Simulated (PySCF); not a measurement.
**GaSiH4SF (SMILES [F][GaH][S][SiH3]) at 3 levels**

Wanted: a comparison of 3 runs (HF/3-21G, HF/def2-SVP, B3LYP/6-31G*) of GaSiH4SF. 

The calculation is run with PySCF 2.14.0.

2 further runs of the same task are left out: 2 set aside as unsound or not needed.

### 1 The system as given

GaSiH4SF: 8 atoms, total charge 0, spin state singlet. As SMILES, `[F][GaH][S][SiH3]`. Geometry: a GFN2-xTB relaxation, a rough one for these elements and not checked as a minimum. This is one conformer, not always the lowest.

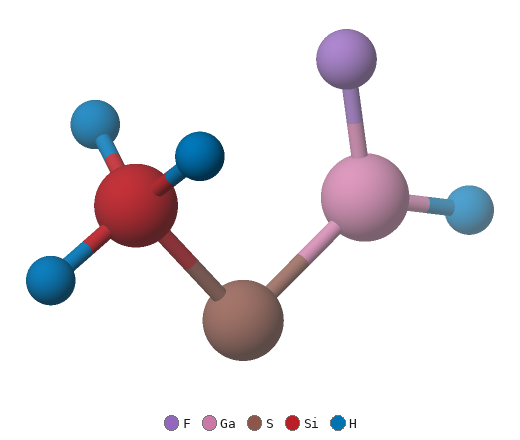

The structure, seen from a chosen angle (fluorine purple, gallium pink, sulfur brown, silicon red, hydrogen blue).

### 2 Energy and forces at HF/3-21G (run 1)

Contents of run.py:

```python
import pyscf.grad
from pyscf import gto

system = gto.M(
    atom='''
F   -0.927390   1.931690  -0.273480
Ga   0.761640   1.552020  -0.599280
S    1.466920  -0.504160  -0.197180
Si  -0.455150  -1.312000   0.461940
H    1.507650   2.788120  -1.142670
H   -0.863730  -0.583220   1.663730
H   -0.084220  -2.695210   0.730160
H   -1.405710  -1.177250  -0.643210
''',
    basis='3-21g',
    verbose=4,
    max_memory=1860,
)

mf = system.RHF()
mf.conv_tol = 1e-10
mf.kernel()
if not mf.converged:
    mf = mf.newton().run(mf.mo_coeff, mf.mo_occ)

energy = mf.e_tot
print('E = %.10f Eh' % energy)
grad = mf.Gradients().kernel()
dip = mf.dip_moment()
pop, q = mf.mulliken_pop()
```

Run with:

```sh
$ OMP_NUM_THREADS=1 python run.py
```

Log:

```text
PySCF version 2.14.0

[... 62 lines left out ...]
converged SCF energy = -2698.12018751963
[... 12 lines left out ...]
Dipole moment(X, Y, Z, Debye): -0.65268, -0.04898,  0.11153
[... 74 lines left out ...]
charge of    7H =     -0.15914
```

Run time: 5.7 s. Hardware: 1 thread of Intel Xeon at 2.70GHz, shared host; peak memory 0.14 GiB.

### 3 Energy and forces at HF/def2-SVP (run 2)

Contents of calc.py:

```python
from pyscf import gto

molecule = gto.Mole()
molecule.atom = '''
F   -0.927390   1.931690  -0.273480
Ga   0.761640   1.552020  -0.599280
S    1.466920  -0.504160  -0.197180
Si  -0.455150  -1.312000   0.461940
H    1.507650   2.788120  -1.142670
H   -0.863730  -0.583220   1.663730
H   -0.084220  -2.695210   0.730160
H   -1.405710  -1.177250  -0.643210
'''
molecule.spin = 0
molecule.max_memory = 1860
molecule.verbose = 4
molecule.basis = 'def2-svp'
molecule.build()

hf = molecule.RHF()
hf.conv_tol = 1e-10
hf.kernel()
if not hf.converged:
    hf = hf.newton().run(hf.mo_coeff, hf.mo_occ)

energy = hf.e_tot
print(f'total energy: {energy:.8f} hartree')
grad = hf.nuc_grad_method().kernel()
hf.analyze()
```

Run with:

```sh
$ OMP_NUM_THREADS=1 python calc.py
```

Log:

```text
PySCF version 2.14.0

[... 81 lines left out ...]
Two-electron Energy =                 1491.044320427910407
[... 14 lines left out ...]
MO #11  energy= -6.63659515927347  occ= 2
[... 12 lines left out ...]
MO #24  energy= -1.24285485607839  occ= 2
[... 12 lines left out ...]
MO #37  energy= -0.385945599132879 occ= 2
[... 12 lines left out ...]
MO #50  energy= 0.434690343905669  occ= 0
[... 12 lines left out ...]
MO #63  energy= 0.742130022179019  occ= 0
[... 12 lines left out ...]
MO #76  energy= 1.44032935948746   occ= 0
[... 12 lines left out ...]
MO #89  energy= 2.12339974003456   occ= 0
[... 12 lines left out ...]
MO #102 energy= 3.91309942894084   occ= 0
[... 113 lines left out ...]
Dipole moment(X, Y, Z, Debye):  0.50346, -0.59214, -0.00529
```

Wall time 15 s (1 thread of Intel Xeon at 2.70GHz, shared host); peak memory 0.22 GiB.

### 4 Energy and forces at B3LYP/6-31G(d) (Cartesian functions) (run 3)

Contents of geometry.xyz:

```xyz
8
FGaH4SSi
F     -0.927390     1.931690    -0.273480
Ga     0.761640     1.552020    -0.599280
S      1.466920    -0.504160    -0.197180
Si    -0.455150    -1.312000     0.461940
H      1.507650     2.788120    -1.142670
H     -0.863730    -0.583220     1.663730
H     -0.084220    -2.695210     0.730160
H     -1.405710    -1.177250    -0.643210
```

Contents of run.py:

```python
import pyscf.grad
from pyscf import gto, dft

system = gto.Mole()
system.atom = 'geometry.xyz'
system.verbose = 3
system.max_memory = 1860
system.cart = True
system.basis = '6-31g*'
system.build()

calc0 = dft.RKS(system)
calc0.xc = 'b3lyp'
calc0.conv_tol = 1e-10
calc0.grids.level = 5
calc0.kernel()
if not calc0.converged:
    calc0 = calc0.newton().run(calc0.mo_coeff, calc0.mo_occ)

e_tot = calc0.e_tot
print('Final energy', e_tot)
grad = calc0.Gradients().kernel()
calc0.analyze()
```

Run with:

```sh
$ OMP_NUM_THREADS=1 python run.py
```

Log:

```text
converged SCF energy = -2714.64886457008
Final energy -2714.6488645700774
[... 20 lines left out ...]
MO #12  energy= -5.89637920615444  occ= 2
[... 11 lines left out ...]
MO #24  energy= -0.865314509339868 occ= 2
[... 11 lines left out ...]
MO #36  energy= -0.311475649521943 occ= 2
[... 11 lines left out ...]
MO #48  energy= 0.167824446718416  occ= 0
[... 11 lines left out ...]
MO #60  energy= 0.5018662200767    occ= 0
[... 11 lines left out ...]
MO #72  energy= 0.964611634684086  occ= 0
[... 11 lines left out ...]
MO #84  energy= 1.96134449716894   occ= 0
[... 11 lines left out ...]
MO #96  energy= 73.8506745306956   occ= 0
[... 9 lines left out ...]
Dipole moment(X, Y, Z, Debye):  0.14638, -0.59077,  0.08496
```

It took 47 s on 1 thread of Intel Xeon at 2.70GHz, shared host; peak memory 0.95 GiB.

### 5 All runs side by side

```csv
run,level,Cartesian functions,integration grid,energy (Eh),dipole moment (D),HOMO energy (eV),LUMO energy (eV),wall time
1,HF/3-21G,no,–,-2698.120188,0.66,-10.57,1.42,5.7 s
2,HF/def2-SVP,no,–,-2711.032656,0.78,-10.50,1.59,15 s
3,B3LYP/6-31G* (Cartesian functions),yes,5,-2714.648865,0.61,-7.44,-1.43,47 s
```

### 6 What came out

| quantity | value |
| --- | --- |
| run 3: total energy | -2714.64886 Eh |
| run 3: dipole moment | 0.61 D |
| run 3: HOMO energy | -7.44 eV |
| run 3: LUMO energy | -1.43 eV |
| run 3: HOMO–LUMO gap | 6.01 eV |
| run 3: largest force on an atom | 0.925 eV/Å |

In words: The dipole moment (its size) runs from 0.61 D (B3LYP/6-31G*) to 0.78 D (HF/def2-SVP). The two ends differ in method and basis. The HOMO–LUMO gap runs from 6.01 eV (B3LYP/6-31G*) to 12.09 eV (HF/def2-SVP). All runs together took 68 s, the longest 47 s.
